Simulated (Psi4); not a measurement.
# C4H6O2 (methyl acrylate): BLYP/6-31G(d) (spherical functions)

What is the vertical ionisation energy of C4H6O2 (methyl acrylate) at BLYP/6-31G* (spherical functions)? The job is set up through a Python script.

The calculation is run with Psi4 1.11.

4 further runs of the same task are left out: 3 that didn't finish, 1 set aside as unsound or not needed.

### 1 The structure to begin with

C4H6O2 has 12 atoms, charge 0, and is taken as a singlet. SMILES: `C=CC(=O)OC`. The shape is that of a PBE0-D4/def2-TZVP optimisation. This is one conformer, not always the lowest.

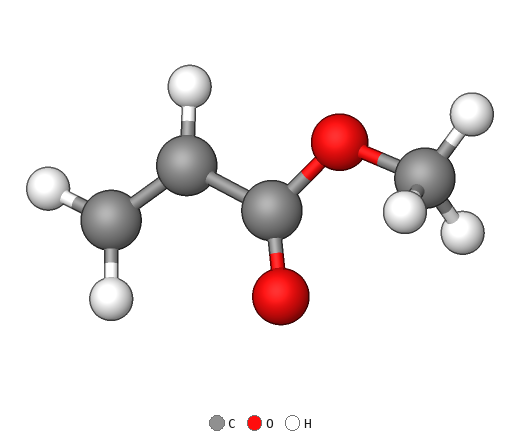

Viewed from a chosen angle; carbon grey, oxygen red, hydrogen white.

### 2 The energy at BLYP/6-31G(d) (spherical functions)

Input file c4h6o2.xyz:

```xyz
12
C4H6O2
C     -2.188400     1.173500     0.033200
C     -0.898000     1.068600     0.317400
C     -0.132300    -0.126500    -0.095900
O     -0.573100    -1.071600    -0.696400
O      1.147600    -0.025700     0.290700
C      1.973000    -1.129800    -0.060300
H     -2.692500     0.379400    -0.506600
H     -2.765600     2.041400     0.327700
H     -0.356100     1.838200     0.854600
H      1.998300    -1.261200    -1.143100
H      2.964900    -0.893300     0.318300
H      1.599100    -2.048400     0.394500
```

Input file c4h6o2.py:

```python
import psi4

psi4.set_memory(1600000000)
psi4.set_num_threads(1)
psi4.core.set_output_file('psi4.out', False)

with open('c4h6o2.xyz') as f:
    atoms = ''.join(f.readlines()[2:])
molecule = psi4.geometry('0 1\n' + atoms + 'symmetry c1\nno_reorient\nno_com')

options = {'basis': '6-31G*', 'puream': True, 'e_convergence': 1e-09, 'd_convergence': 1e-08, 'scf_type': 'pk', 'dft_radial_points': 99, 'dft_spherical_points': 590}
psi4.set_options(options)

E, wfn = psi4.energy("blyp", return_wfn=True)
psi4.oeprop(wfn, "LOWDIN_CHARGES", "WIBERG_LOWDIN_INDICES", "QUADRUPOLE", title="BLYP")
print(f'blyp energy: {E:.10f} Eh')
for k, v in sorted(psi4.core.scalar_variables().items()):
    print(f'{k:45s} {v:18.10f}')
```

On the command line:

```
$ python c4h6o2.py
```

psi4.out:

```text
[...]
  Running in c1 symmetry.
[...]
  Nuclear repulsion =  228.790797060574874
[...]
  Multiplicity = 1
[...]
  Nalpha       = 23
  Nbeta        = 23
[...]
    Number of basis functions: 96
[...]
   @RKS iter   1:  -305.90631881297202   -1.33820e-01   9.98866e-03 ADIIS/DIIS
[...]
   @RKS iter  14:  -306.35691060674674   -7.95808e-13   1.46759e-09 DIIS
[...]
    Orbital Energies [Eh]
    ---------------------
    Doubly Occupied:
       1A    -18.831723     2A    -18.771175     3A    -10.031234
       4A     -9.964129     5A     -9.927825     6A     -9.926846
       7A     -1.002226     8A     -0.913508     9A     -0.710545
      10A     -0.652343    11A     -0.551759    12A     -0.485761
      13A     -0.452015    14A     -0.421191    15A     -0.413051
      16A     -0.379970    17A     -0.360953    18A     -0.345084
      19A     -0.328603    20A     -0.297273    21A     -0.248454
      22A     -0.239207    23A     -0.213892
[...]
  @RKS Final Energy:  -306.35691060674674
   => Energetics <=
    Nuclear Repulsion Energy =            228.7907970605748744
    One-Electron Energy =                -869.8370403855753921
    Two-Electron Energy =                 375.7498338981768029
    DFT Exchange-Correlation Energy =     -41.0605011799230155
    Empirical Dispersion Energy =           0.0000000000000000
    VV10 Nonlocal Energy =                  0.0000000000000000
    Total Energy =                       -306.3569106067467374
[...]
 Multipole Moments:
 ------------------------------------------------------------------------------------
     Multipole            Electronic (a.u.)      Nuclear  (a.u.)        Total (a.u.)
 ------------------------------------------------------------------------------------
 L = 1.  Multiply by 2.5417464519 to convert [e a0] to [Debye]
 Dipole X            :          4.3532891           -4.0253056            0.3279835
 Dipole Y            :          5.6888706           -5.3054061            0.3834645
 Dipole Z            :          3.7479019           -3.4653798            0.2825221
 Magnitude           :                                                    0.5783052
 L = 2.  Multiply by 1.3450342976 to convert [e a0^2] to [Debye ang]
 Quadrupole XX       :       -381.3568441          359.1194300          -22.2374141
 Quadrupole XY       :        158.9101292         -162.5883809           -3.6782517
[...]
```

On the terminal:

```text
blyp energy: -306.3569106067 Eh
CURRENT ENERGY                                   -306.3569106067
CURRENT REFERENCE ENERGY                         -306.3569106067
DD SOLVATION ENERGY                                 0.0000000000
DFT FUNCTIONAL TOTAL ENERGY                      -306.3569106067
DFT TOTAL ENERGY                                 -306.3569106067
DFT VV10 ENERGY                                     0.0000000000
DFT XC ENERGY                                     -41.0605011799
GRID ELECTRONS ALPHA                               22.9999998346
GRID ELECTRONS BETA                                22.9999998346
GRID ELECTRONS TOTAL                               45.9999996691
NUCLEAR REPULSION ENERGY                          228.7907970606
ONE-ELECTRON ENERGY                              -869.8370403856
PCM POLARIZATION ENERGY                             0.0000000000
PE ENERGY                                           0.0000000000
SCF ITERATION ENERGY                             -306.3569106067
SCF ITERATIONS                                     14.0000000000
SCF TOTAL ENERGY                                 -306.3569106067
TWO-ELECTRON ENERGY                               375.7498338982
XC GRID RADIAL POINTS                              99.0000000000
XC GRID SPHERICAL POINTS                          590.0000000000
XC GRID TOTAL POINTS                           654552.0000000000
```

Wall time 32 s (1 thread of Intel Xeon Platinum 8488C (Sapphire Rapids), shared host); peak memory 0.89 GiB.

### 3 The doublet cation: energy and forces at UBLYP/6-31G(d) (spherical functions)

c4h6o2.xyz is that of step 2.

Input file c4h6o2.py:

```python
import psi4

psi4.set_memory('1600 MB')
psi4.set_num_threads(1)
psi4.core.set_output_file('c4h6o2.out', False)

with open('c4h6o2.xyz') as f:
    atoms = ''.join(f.readlines()[2:])
mol = psi4.geometry('1 2\n' + atoms + 'symmetry c1\nno_reorient\nno_com')

psi4.set_options({
    'basis': '6-31G*',
    'reference': 'uks',
    'puream': True,
    'e_convergence': 1e-09,
    'd_convergence': 1e-08,
    'scf_type': 'pk',
    'dft_radial_points': 99,
    'dft_spherical_points': 590,
    'maxiter': 200,
})

energy_value, wavefunction = psi4.gradient('blyp', return_wfn=True)
print('gradient / Eh bohr^-1')
print(energy_value.np.round(6))
print(f'energy = {wavefunction.energy():.10f} Eh')
for k, v in sorted(psi4.core.scalar_variables().items()):
    print(f'{k:45s} {v:18.10f}')
```

On the command line:

```
$ python c4h6o2.py
```

c4h6o2.out, shortened:

```text
[...]
  Running in c1 symmetry.
[...]
  Nuclear repulsion =  228.790797060574874
[...]
  Multiplicity = 2
[...]
  Nalpha       = 23
  Nbeta        = 22
[...]
    Number of basis functions: 96
[...]
   @UKS iter   1:  -305.60598960586583    1.66509e-01   9.03000e-03 ADIIS/DIIS
[...]
   @UKS iter  58:  -306.00766681601726   -5.68434e-13   6.36257e-09 DIIS
[...]
   @S^2 Observed:                7.524195928E-01
[...]
  @UKS Final Energy:  -306.00766681601726
   => Energetics <=
    Nuclear Repulsion Energy =            228.7907970605748744
    One-Electron Energy =                -858.6608629459760778
    Two-Electron Energy =                 364.5609592260291265
    DFT Exchange-Correlation Energy =     -40.6985601566451365
    Empirical Dispersion Energy =           0.0000000000000000
    VV10 Nonlocal Energy =                  0.0000000000000000
    Total Energy =                       -306.0076668160172630
[...]
 Multipole Moments:
[...]
  -Total Gradient:
     Atom            X                  Y                   Z
    ------   -----------------  -----------------  -----------------
       1        0.047260875978    -0.002215405961     0.011183248828
       2       -0.036964951154     0.000737530220    -0.007603685057
       3       -0.018240431775    -0.052740715685    -0.015479647504
       4        0.023613660744     0.047346055656     0.022058646793
       5        0.002490034982    -0.008799390114    -0.004070104487
       6       -0.022327447307     0.012510236622     0.000817160656
       7        0.007496763638     0.003866885421     0.001524699270
       8        0.003594219868    -0.007280546122     0.001406801929
       9       -0.005958039419     0.000600862509    -0.011122102134
      10        0.002892037122     0.001102522919     0.009878048540
      11       -0.004703059339    -0.001437669355    -0.004125798730
      12        0.000855894578     0.006313783145    -0.004462691176
[...]
```

Standard output:

```text
gradient / Eh bohr^-1
[[ 0.047261 -0.002215  0.011183]
 [-0.036965  0.000738 -0.007604]
 [-0.01824  -0.052741 -0.01548 ]
 [ 0.023614  0.047346  0.022059]
 [ 0.00249  -0.008799 -0.00407 ]
 [-0.022327  0.01251   0.000817]
 [ 0.007497  0.003867  0.001525]
 [ 0.003594 -0.007281  0.001407]
 [-0.005958  0.000601 -0.011122]
 [ 0.002892  0.001103  0.009878]
 [-0.004703 -0.001438 -0.004126]
 [ 0.000856  0.006314 -0.004463]]
energy = -306.0076668160 Eh
CURRENT ENERGY                                   -306.0076668160
CURRENT REFERENCE ENERGY                         -306.0076668160
DD SOLVATION ENERGY                                 0.0000000000
DFT FUNCTIONAL TOTAL ENERGY                      -306.0076668160
DFT TOTAL ENERGY                                 -306.0076668160
DFT VV10 ENERGY                                     0.0000000000
DFT XC ENERGY                                     -40.6985601566
GRID ELECTRONS ALPHA                               22.9999998198
GRID ELECTRONS BETA                                21.9999998300
GRID ELECTRONS TOTAL                               44.9999996498
NUCLEAR REPULSION ENERGY                          228.7907970606
ONE-ELECTRON ENERGY                              -858.6608629460
PCM POLARIZATION ENERGY                             0.0000000000
PE ENERGY                                           0.0000000000
SCF ITERATION ENERGY                             -306.0076668160
SCF ITERATIONS                                     58.0000000000
SCF TOTAL ENERGY                                 -306.0076668160
TWO-ELECTRON ENERGY                               364.5609592260
XC GRID RADIAL POINTS                              99.0000000000
XC GRID SPHERICAL POINTS                          590.0000000000
XC GRID TOTAL POINTS                           654552.0000000000
```

Wall time 2.8 min (1 thread of Intel Xeon Platinum 8488C (Sapphire Rapids), shared host); peak memory 0.89 GiB.

### 4 Summary of results

Level: BLYP/6-31G* (spherical functions).

| quantity | value |
| --- | --- |
| singlet C4H6O2: total energy | -306.35691 Eh |
| singlet C4H6O2: dipole moment | 1.47 D |
| singlet C4H6O2: HOMO energy | -5.82 eV |
| singlet C4H6O2: LUMO energy | -1.68 eV |
| singlet C4H6O2: HOMO–LUMO gap | 4.14 eV |
| doublet cation: total energy | -306.00767 Eh |
| doublet cation: HOMO energy (highest over α and β) | -12.85 eV |
| doublet cation: LUMO energy (lowest over α and β) | -12.79 eV |
| doublet cation: ⟨S²⟩ | 0.752 |
| doublet cation: largest force on an atom | 2.978 eV/Å |
| vertical ionisation energy (to the doublet cation) | 9.503 eV |

In words: The vertical ionisation energy comes to 9.50 eV (219 kcal/mol). −ε(HOMO) before ionisation, 5.82 eV, is 3.68 eV below this ionisation energy.
